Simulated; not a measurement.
A series of calculations on C2H5NO

### Relaxation

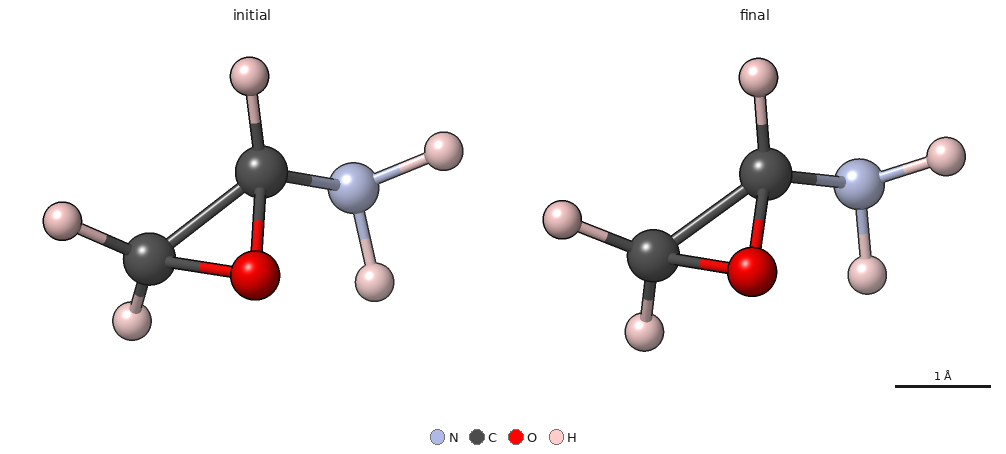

The structure of C2H5NO before (left) and after (right) a relaxation, at one scale.

Style: ball-and-stick. Shown at a tilt.

The run was meant to prepare an end point of a later path (inversion) calculation, from a guessed geometry; whether the relaxed structure still is that end point isn't judged here.

Computed with an electronic-structure code, RKS B3LYP-D4/def2-SVP. Settings: no spin polarisation; force threshold 0.015 eV/Å; at most 40 steps.

What changed between the two?

Answer. Over 5 geometry steps the energy falls by 8.07 kcal/mol. Largest force component: 3.5 eV/Å at the start, 0.014 eV/Å at the end. An H atom moves most after the best rigid fit: 0.20 Å. By element the largest moves are H 0.20 Å, O 0.08 Å, C 0.05 Å, N 0.05 Å. Among the contacts that change: C–H 1.033 → 1.100 Å, C–O 1.482 → 1.429 Å, H–N 1.070 → 1.020 Å, C–O 1.468 → 1.437 Å. Bond angles that change, for instance: O–C–H 123.4° → 115.8°, N–C–O 114.6° → 120.6°, H–N–H 102.1° → 107.8°. Cost: 20 s on 1 thread of Arm Neoverse V1 (shared host), peak memory 0.15 GiB.

### Relaxation

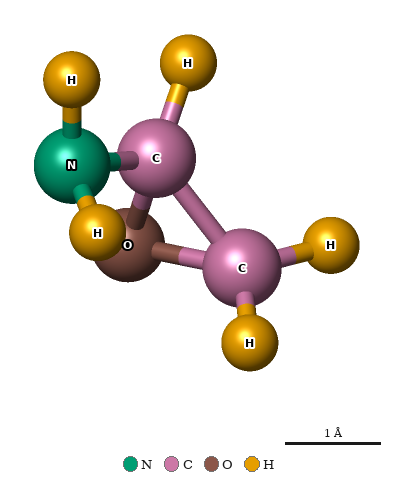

C2H5NO, before the relaxation. Style: ball-and-stick. Shown from a free direction.

The run was meant to prepare an end point of a later path (inversion) calculation, from a guessed geometry; whether the relaxed structure still is that end point isn't judged here.

The calculation used RKS B3LYP-D4/def2-SVP.

Input file:
```yaml
crystal:
  periodic: [false, false, false]
  atoms:
    - { symbol: "N", position_ang: [-0.9342, 0.8909, -0.3869] }
    - { symbol: C, position_ang: [0.2102, 0.3966, 0.232] }
    - { symbol: C, position_ang: [0.3547, -1.078, 0.4127] }
    - { symbol: O, position_ang: [1.1022, -0.3648, -0.6505] }
    - { symbol: H, position_ang: [-1.72851, 0.22816, -0.37219] }
    - { symbol: H, position_ang: [-1.33569, 1.73396, 0.13595] }
    - { symbol: H, position_ang: [0.7399, 1.0554, 0.9455] }
    - { symbol: H, position_ang: [1.0487, -1.4009, 1.2379] }
    - { symbol: H, position_ang: [-0.4313, -1.721, 0.2224] }
basis:
  gaussian: { orbitals: def2-SVP }
hamiltonian:
  xc: b3lyp
  dispersion: d4
relax:
  f_tol: 0.015
  max_steps: 40
```

Run as
```bash
dft run input.yaml --threads 1 --pin off --max-ram 2048MiB --backend cpu --events-out ev --progress --plain --runs-dir out
```

Where does the relaxation end?

Answer. The atom that moves furthest after the best rigid fit is H5 (0.40 Å). Largest moves by element: H 0.40 Å, O 0.16 Å, N 0.13 Å, C 0.10 Å. Near-neighbour distances that change, for instance: C3–H9 1.033 → 1.100 Å, C2–O4 1.468 → 1.407 Å, N1–H6 1.070 → 1.018 Å, C3–O4 1.482 → 1.433 Å. Among the angles between lasting bonds that change: O4–C3–H9 123.4° → 115.4°, H5–N1–H6 102.1° → 109.1°, N1–C2–C3 119.0° → 125.6°. Among other motions, torsion angles change about N1–C2 by about 30°. The energy falls by 0.391 eV in 9 accepted moves (11 points after the start). Largest force component: 3.9 eV/Å at the start, 0.0062 eV/Å at the end. The line search rejected the trial steps at points 2, 7 of the run, counted from 0.

The structure at the end:

```xyz
9

N    -0.9429    1.0012   -0.3214
C     0.2173    0.3901    0.2251
C     0.3782   -1.0525    0.5054
O     0.9527   -0.4298   -0.6506
H    -1.5810    0.3222   -0.7332
H    -1.4443    1.5511    0.3739
H     0.8152    1.1034    0.8141
H     1.0946   -1.4143    1.2571
H    -0.4638   -1.7313    0.3065
```

After the run, drawn alike:

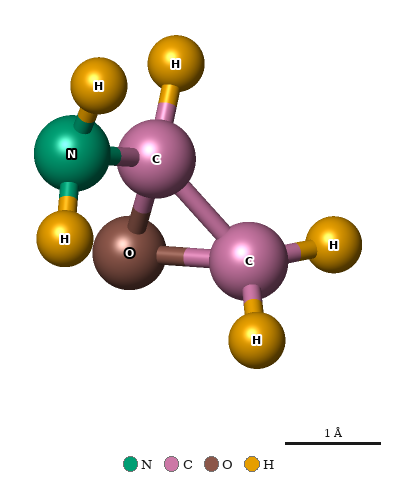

### Path

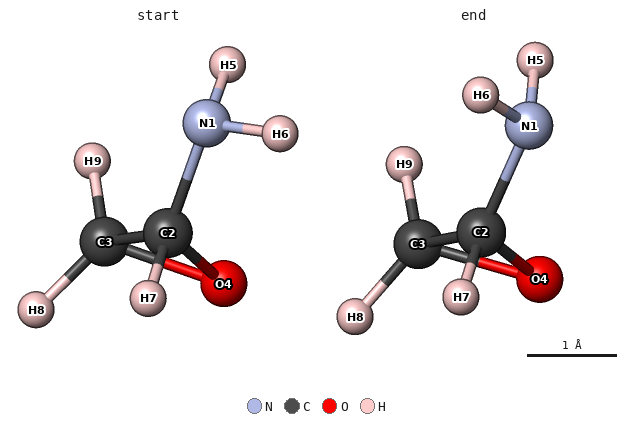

The two relaxed end points of a path for C2H5NO. The picture is a ball-and-stick view, seen from a free direction.

Theory: RKS B3LYP-D4/def2-SVP.

The input:
```yaml
crystal:
  periodic: [false, false, false]
  atoms:
    - { symbol: "N", position_ang: [-0.927482, 0.939702, -0.379907] }
    - { symbol: C, position_ang: [0.23756, 0.393194, 0.202075] }
    - { symbol: C, position_ang: [0.394612, -1.044187, 0.423479] }
    - { symbol: O, position_ang: [1.156165, -0.379848, -0.587364] }
    - { symbol: H, position_ang: [-1.355706, 0.295799, -1.043825] }
    - { symbol: H, position_ang: [-0.722283, 1.807616, -0.874315] }
    - { symbol: H, position_ang: [0.732065, 1.089998, 0.893004] }
    - { symbol: H, position_ang: [0.960386, -1.419332, 1.287904] }
    - { symbol: H, position_ang: [-0.386917, -1.729141, 0.061849] }
basis:
  gaussian: { orbitals: def2-SVP }
hamiltonian:
  xc: b3lyp
  dispersion: d4
neb:
  order_check: false
  images: 5
  f_tol: 0.05
  max_iterations: 60
  initial_path: idpp
  final_atoms:
    - { symbol: "N", position_ang: [-0.62583843, 1.02333063, -0.75369236] }
    - { symbol: C, position_ang: [0.34696229, 0.39878546, 0.07207289] }
    - { symbol: C, position_ang: [0.35267656, -1.02581075, 0.4670911] }
    - { symbol: O, position_ang: [1.20300813, -0.51630504, -0.56803366] }
    - { symbol: H, position_ang: [-1.19987626, 0.34743334, -1.25524439] }
    - { symbol: H, position_ang: [-1.23144803, 1.64520408, -0.2211555] }
    - { symbol: H, position_ang: [0.84533436, 1.12354275, 0.73500247] }
    - { symbol: H, position_ang: [0.86398534, -1.36599935, 1.37925098] }
    - { symbol: H, position_ang: [-0.46640395, -1.67638012, 0.12760847] }
```

Command:
```bash
dft run input.yaml --threads 1 --pin off --max-ram 2048MiB --backend cpu --events-out ev --progress --plain --runs-dir out
```

> Predict the minimum-energy path and its barrier.

Forward barrier 4.07 kcal/mol, backward barrier 0.91 kcal/mol, with image 3 at the top; the reaction energy is +3.17 kcal/mol. The motion is an umbrella inversion at N1. No bond forms or breaks between the ends. Bond angles that change up to the highest image, for instance: H5–N1–H6 107.8° → 116.9°, C2–N1–H5 111.7° → 120.6°. The band converged in 13 iterations, with a climbing image at the top.

Energies of the converged images:

```json
{"image": "0", "path (Å)": "0.00", "E (kcal/mol)": "0.00"}
{"image": "1", "path (Å)": "0.19", "E (kcal/mol)": "0.81"}
{"image": "2", "path (Å)": "0.39", "E (kcal/mol)": "2.95"}
{"image": "3", "path (Å)": "0.58", "E (kcal/mol)": "4.07"}
{"image": "4", "path (Å)": "0.92", "E (kcal/mol)": "3.65"}
{"image": "5", "path (Å)": "1.27", "E (kcal/mol)": "3.36"}
{"image": "6", "path (Å)": "1.61", "E (kcal/mol)": "3.17"}
```

The geometry at the top of the path:

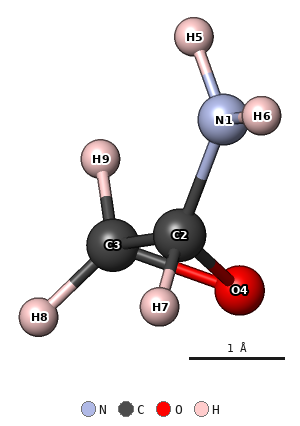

Cost: 2.8 min on 1 thread of Arm Neoverse V1, with other jobs on the host, peak memory 0.15 GiB.
